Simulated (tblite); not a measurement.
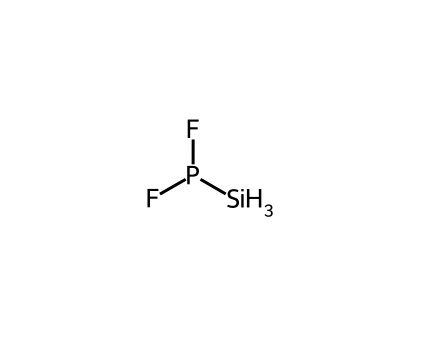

The drawing above gives the connectivity. The computed structure is the end point of a GFN2-xTB optimisation. A GFN2-xTB frequency run at this geometry shows a minimum.

What does the molecule look like in three dimensions?

It has 7 atoms: 2 fluorine, 3 hydrogen, 1 phosphorus and 1 silicon (F2H3PSi). As SMILES it reads `FP(F)[SiH3]`. It has no ring. Among its groups: Si–H bond. This geometry has Cs symmetry. Coordination: 1 P trigonal pyramidal; 1 Si tetrahedral.

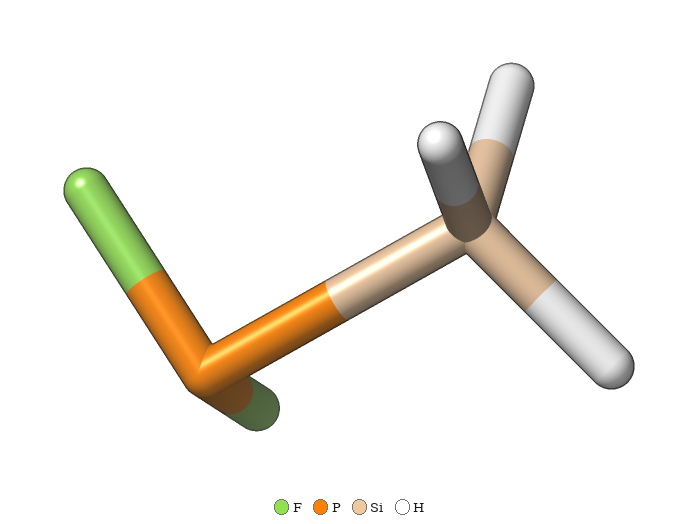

Cost: the GFN2-xTB harmonic vibrations run behind this (7 atoms in its input) took 0.08 s (wall time) on one thread of Arm Neoverse V2, with a peak memory of 0.18 GiB. The host was shared, so the time is rough.
